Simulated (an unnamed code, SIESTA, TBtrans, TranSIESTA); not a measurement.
# Transport through two Ni(111) faces with their outer planes 3.3 Å apart

Which level of theory is enough for the transmission of two Ni(111) faces with their outer planes 3.3 Å apart? The current runs along the third cell vector; the first and last atoms are layers of the leads.

Main program and level: SIESTA 5.4.2, TranSIESTA 5.4.2, TBtrans 5.4.2 and the unnamed code; PBE, numerical atomic orbitals (DZP), PseudoDojo norm-conserving files converted to PSML; other levels are named step by step, in the first sound run; inputs show where later runs differ.

## (1) The starting structure

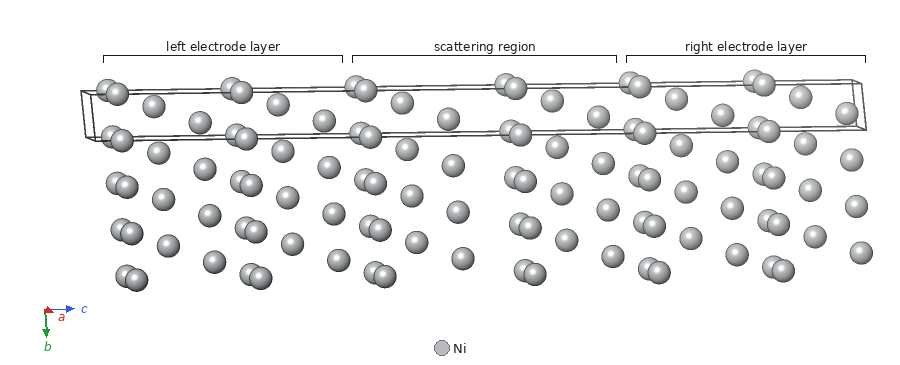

The starting structure, seen from the side, with the c axis across the page (nickel light grey). 1×4×1 cells are drawn. Some periodic images of atoms are drawn too.

The cell holds 18 atoms: 18 Ni. Cell: a = 2.489 Å, b = 2.489 Å, c = 37.849 Å, α = 90.0°, β = 90.0°, γ = 60.0°. Regions: left electrode layer, 6 atoms (6 Ni); scattering region, 6 atoms (6 Ni); right electrode layer, 6 atoms (6 Ni). The structure's axis is c.

Coordinates:

```xyz
18
Lattice="2.4890 0.0000 0.0000 1.2445 2.1556 0.0000 0.0000 0.0000 37.8486" Properties=species:S:1:pos:R:3 pbc="T T T"
Ni    0.0000    0.0000    1.0161
Ni    1.2445    0.7185    3.0484
Ni    2.4890    1.4370    5.0807
Ni    0.0000    0.0000    7.1130
Ni    1.2445    0.7185    9.1452
Ni    2.4890    1.4370   11.1775
Ni    0.0000    0.0000   13.2098
Ni    1.2445    0.7185   15.2420
Ni    2.4890    1.4370   17.2743
Ni    0.0000    0.0000   20.5743
Ni    1.2445    0.7185   22.6066
Ni    2.4890    1.4370   24.6389
Ni    0.0000    0.0000   26.6711
Ni    1.2445    0.7185   28.7034
Ni    2.4890    1.4370   30.7357
Ni    0.0000    0.0000   32.7680
Ni    1.2445    0.7185   34.8002
Ni    2.4890    1.4370   36.8325
```

## (2) Bulk run of the lead

The half-infinite leads enter through self-energies, which come from the Hamiltonian of one bulk principal layer. This run also gives the lead's Fermi level, to which the junction is matched.

File ELEC.fdf:

```
SystemLabel ELEC
NumberOfAtoms 6
NumberOfSpecies 1
%block ChemicalSpeciesLabel
  1 28 Ni
%endblock ChemicalSpeciesLabel
LatticeConstant 1.0 Ang
%block LatticeVectors
  2.489016 0.000000 0.000000
  1.244508 2.155551 0.000000
  0.000000 0.000000 12.193638
%endblock LatticeVectors
AtomicCoordinatesFormat Ang
%block AtomicCoordinatesAndAtomicSpecies
  0.000000 0.000000 1.016136 1
  1.244508 0.718517 3.048409 1
  2.489016 1.437034 5.080682 1
  0.000000 0.000000 7.112955 1
  1.244508 0.718517 9.145228 1
  2.489016 1.437034 11.177501 1
%endblock AtomicCoordinatesAndAtomicSpecies
%block DM.InitSpin
  1 0.70
  2 0.70
  3 0.70
  4 0.70
  5 0.70
  6 0.70
%endblock DM.InitSpin
XC.Functional GGA
XC.Authors PBE
PAO.BasisSize DZP
PAO.EnergyShift 0.01 Ry
PAO.SplitNorm 0.15
Mesh.Cutoff 300 Ry
ElectronicTemperature 300 K
Spin polarized
MaxSCFIterations 200
SCF.MustConverge true
SCF.DM.Tolerance 0.0001
SCF.H.Tolerance 0.001 eV
SCF.Mixer.Method Pulay
SCF.Mixer.Weight 0.05
SCF.Mixer.History 10
WriteMullikenPop 1
%block kgrid.MonkhorstPack
  10 0 0 0.0
  0 10 0 0.0
  0 0 8 0.0
%endblock kgrid.MonkhorstPack
Diag.ParallelOverK true
TS.HS.Save true
TS.DE.Save true
```

Run with:

```console
$ OMP_NUM_THREADS=1 mpirun -n 4 siesta ELEC.fdf > dzp.lead.out
```

Output:

```text
[set-up: chosen lines alone; mixer, timer, moment and ruler lines and repeats of a warning are left out throughout]
                           *  WELCOME TO SIESTA  *
reinit: Reading from file ELEC.fdf
reinit: System Label: ELEC
Semicore shell(s) with  8 electrons included in the valence for Ni
%block PAO.Basis                 # Define Basis set
# WARNING: This information might be incomplete!
Ni                    5                    # Species label, number of l-shells
 n=3   0   1                         # n, l, Nzeta
   2.208
   1.000
 n=4   0   2                         # n, l, Nzeta
   6.167      4.453
   1.000      1.000
 n=3   1   1                         # n, l, Nzeta
   2.442
   1.000
 n=4   1   1                         # n, l, Nzeta
   6.167
   1.000
 n=3   2   2                         # n, l, Nzeta
   3.774      2.322
   1.000      1.000
%endblock PAO.Basis
siesta: System type = bulk
initatomlists: Number of atoms, orbitals, and projectors:      6   114   108
redata: Spin configuration                          = collinear
redata: Mesh Cutoff                                 =   300.0000 Ry
redata: Max. number of SCF Iter                     =      200
Total number of electrons:   108.000000
siesta: k-grid: Number of k-points = 449
Attempting to read DM from file... Failed...
InitMesh: MESH = 24 x 24 x 128 = 73728
InitMesh: Mesh cutoff (required, used) =   300.000   304.548 Ry
[...]
iscf     Eharris(eV)        E_KS(eV)     FreeEng(eV)     dDmax    Ef(eV) dHmax(eV)
   scf:    1   -27324.730783   -27365.051158   -27365.072495  0.735784 -0.935571 13.517261
   scf:    2   -27377.979139   -27371.724708   -27371.746431  0.105620 -1.374324 11.348470
   scf:    3   -27391.198028   -27387.161372   -27387.187017  0.440985 -3.643233  0.229629
   scf:    4   -27387.175530   -27387.174292   -27387.199496  0.014086 -3.572361  0.379170
   scf:    5   -27387.222342   -27387.198037   -27387.222267  0.027364 -3.573180  0.052376
   scf:    6   -27387.198123   -27387.198149   -27387.222235  0.003064 -3.564340  0.082584
   scf:    7   -27387.202215   -27387.200147   -27387.223770  0.004161 -3.568168  0.040487
   scf:    8   -27387.200877   -27387.200511   -27387.223995  0.001436 -3.569666  0.023558
   scf:    9   -27387.200639   -27387.200577   -27387.224034  0.000329 -3.569561  0.032987
   scf:   10   -27387.201326   -27387.200936   -27387.224192  0.002466 -3.568435  0.006622
   scf:   11   -27387.200929   -27387.200933   -27387.224189  0.000056 -3.568829  0.008401
   scf:   12   -27387.200990   -27387.200963   -27387.224196  0.000164 -3.565088  0.001035
   scf:   13   -27387.200962   -27387.200963   -27387.224196  0.000007 -3.565223  0.000827
SCF Convergence by DM+H criterion
max |DM_out - DM_in|         :     0.0000072003
max |H_out - H_in|      (eV) :     0.0008267425
SCF cycle converged after 13 iterations
[...]
siesta: E_KS(eV) =           -27387.2010
[...]
Max    0.001575    constrained
[...]
siesta: Final energy (eV):
siesta:  Band Struct. =   -4056.767865
siesta:       Kinetic =   12938.374037
siesta:       Hartree =    7640.334099
siesta:         Edftu =       0.000000
siesta:       Eso     =       0.000000
siesta:    Ext. field =       0.000000
siesta:         Exch. =   -3319.936181
siesta:         Corr. =    -180.632832
siesta:     Bulk bias =       0.000000
siesta:   Exch.-corr. =   -3500.569013
siesta:  Ion-electron =  -28648.548114
siesta:       Ion-ion =  -15816.791971
siesta:       Ekinion =       0.000000
siesta: D3 dispersion =       0.000000
siesta:         Total =  -27387.200963
siesta:         Fermi =      -3.565223
[...]
WARNING: BASIS_ENTHALPY and BASIS_HARRIS_ENTHALPY files are deprecated. They will be removed in future releases.
[...]
Mulliken Atomic Populations:
Atom #   charge [q] valence [e]      Sz [e]  Species
     1     0.000004   17.999996    0.695861  Ni
     2    -0.000012   18.000012    0.695829  Ni
     3     0.000009   17.999991    0.695865  Ni
     4     0.000009   17.999991    0.695866  Ni
     5    -0.000012   18.000012    0.695829  Ni
     6     0.000003   17.999997    0.695860  Ni
-------------------------------------------
 Total     0.000000                4.175109
[...]
Job completed
Job completed
```

It took 39 s on 4 MPI ranks of Arm Neoverse V1, shared host; peak memory 0.75 GiB.

Numbers from this step:

| Item | Value |
| --- | --- |
| free energy | -27387.2242 eV |
| Fermi energy | -3.565 eV |
| orbitals | 114 |
| largest coupling past the next principal layer | 0 eV |

SIESTA lists orbital radii in bohr. The longest on the lead's atoms, 6.17 bohr, is 3.26 Å, so two such orbitals overlap up to 6.53 Å; the nearest atoms of layers two apart are 14.30 Å apart. The projectors of the pseudopotentials let the Hamiltonian reach a little farther than the overlap.

The open system couples each principal layer to its neighbours alone. The stored Hamiltonian has no element past the next layer.

[end of part 1 of 6]

[Logs are printed without paths, hosts, clocks, repeated set-up lines and the standing remarks that a program may print on its own settings, such as how far it seeks lower states.]

[Hosts, paths, dates, database ids (printed as entryN), source tags and the programs' standing remarks are cut or masked in the printed files.]

[The hand estimate by Mott's formula is printed only where it lies within 25 % of the full integral.]
